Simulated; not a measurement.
## Electronic structure of F$_{6}$Os (SMILES [F][Os]([F])([F])([F])([F])[F]) in real space

The calculation's input:

```
crystal:
  periodic: [false, false, false]
  atoms:
    - {symbol: F, position_ang: [-0.861019, -1.420949, 0.768932]}
    - {symbol: Os, position_ang: [0.000016, 0.000010, -0.000030]}
    - {symbol: F, position_ang: [1.477975, -0.488305, 0.964258]}
    - {symbol: F, position_ang: [-1.477989, 0.488326, -0.964246]}
    - {symbol: F, position_ang: [0.860883, 1.421046, -0.769023]}
    - {symbol: F, position_ang: [-0.661513, 1.025236, 1.365421]}
    - {symbol: F, position_ang: [0.661648, -1.025366, -1.365311]}
basis:
  gaussian: {orbitals: def2-TZVPP}
hamiltonian: {xc: pbe0, dispersion: d4}
output: {orbitals: {seedname: orbitals}}
```

Run with:

```sh
dft run in.yaml --threads 2 --pin off --events-out ev --progress --plain --max-ram 32768MiB --backend cpu
```

Geometry: PBE0-D4/def2-TZVP; core potentials replace the inner electrons of Os.

All numbers below come from RKS PBE0-D4/def2-TZVPP.

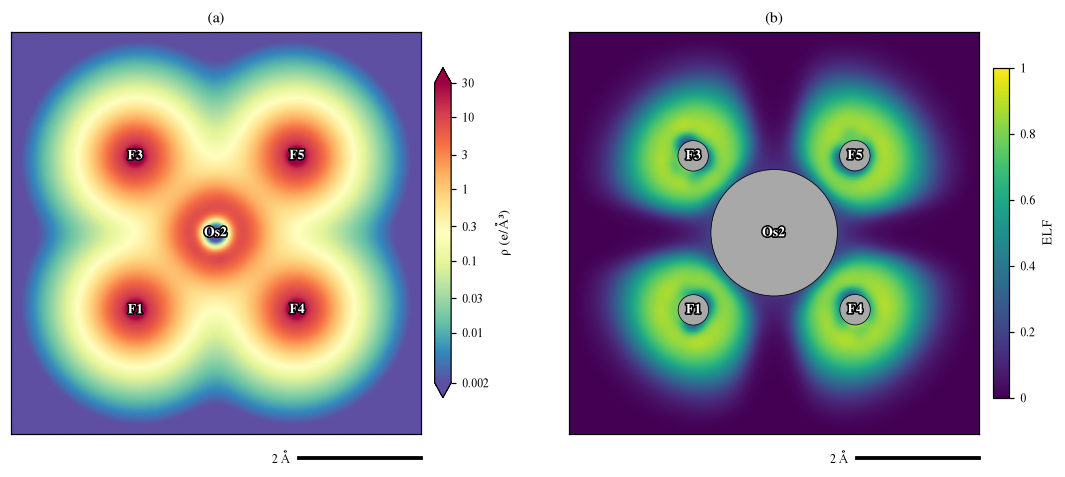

Figure 1. (a) electron density; (b) electron localisation function on the plane of atoms F4, Os2 and F5. Grey discs cover the atomic cores in the ELF map.

**What do the fields say about this system?**

Atoms in the plane: F and Os.
Os–F (1.83 Å): ρ is about 1.3 e/Å³ halfway; the ELF peaks at about 0.80 in the valence shell of F, 0.5 Å from its nucleus, and drops to about 0.20 between the two atoms.

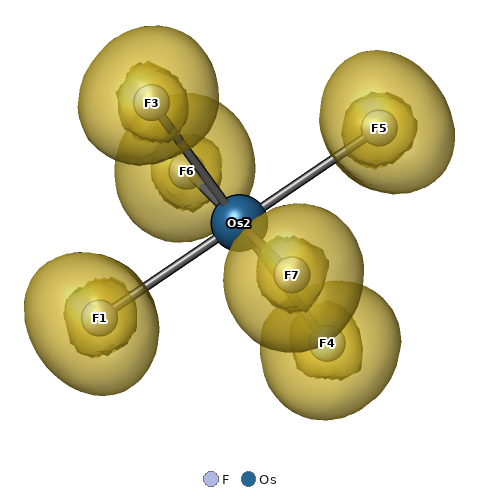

Figure 2. Isosurface of the electron localisation function at 0.75 (yellow), seen from one side. Only the valence region is drawn (cores and ρ < 0.01 e/Å³ removed).

**Describe the localisation domains.**

The ELF exceeds this value in six regions wrapped around F (the valence shell of each).

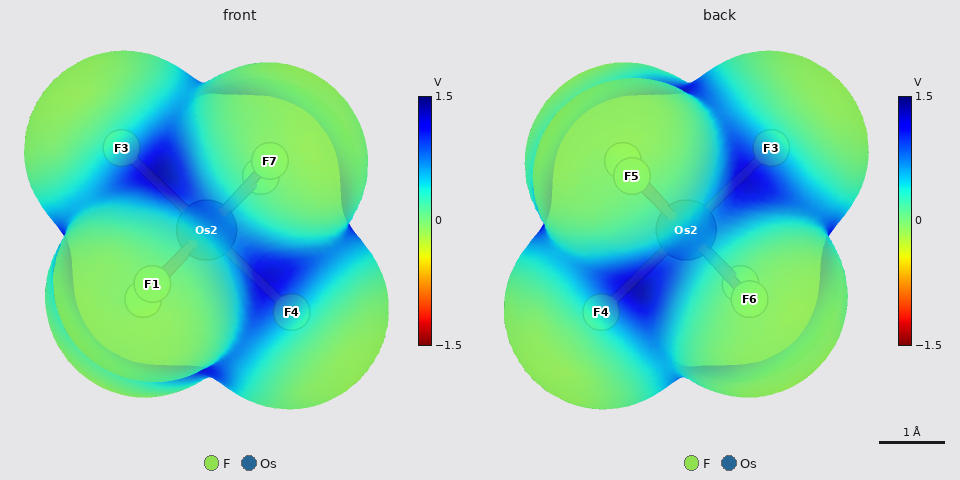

Figure 3. The molecular electrostatic potential painted on the density surface at 0.002 e/bohr³, seen from the front and from behind; red is negative and blue positive.

**Which sites attract a positive test charge, and which a negative one?**

A positive charge is drawn to the negative regions and a negative charge to the positive ones. The most negative region (about −0.1 V) lies over the F atoms, the most positive (about +1.3 V, or +30 kcal/mol for a unit charge) over Os2.

Timing: the PBE0-D4/def2-TZVPP single point behind this (7 atoms in its input) needed 20 s (wall time) on 2 threads of AMD EPYC 7R13. The host was shared, and the program was a development build.
